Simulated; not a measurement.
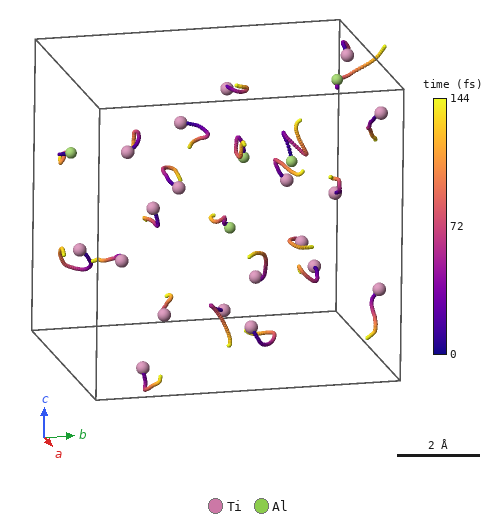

Molecular dynamics of an amorphous cell of composition Ti19Al5 (24 atoms in the cell), 144 fs long. Dots mark each atom's position at evenly spaced times, coloured by time; spheres stand at the starting positions. Seen slightly off an axis in the simulation cell.

Theory: DFT PBE, scalar-relativistic, plane waves, PAW. Settings: plane-wave cutoff 420 eV; k-point mesh 1 × 1 × 1; Fermi-Dirac smearing 0.216 eV; volume 1.05 times that of the reference cell; set temperature 2510 K; time step 3 fs.

Describe the motion.

Answer. In the second half of the run the atoms are, in the root-mean-square, this far from where they began (common drift taken out): Ti 0.73 Å, Al 0.59 Å. Against the typical shortest distance between atoms in the first frame, about 2.5 Å these are large excursions, but over 144 fs one can't yet tell strong vibration from the start of diffusion.

Limits of the set-up: the k-point mesh may be coarse for a cell with partly filled bands; the periodic images lie only 7.4 Å apart, so the values are limited by the cell's size.

The PBE dynamics run behind this (24 atoms in its input) took 7 min on 2 threads of Intel Xeon at 2.5 GHz (Skylake/Cascade Lake), with a peak memory of 0.74 GiB. The host was shared, so the time is rough. The program was a development build.
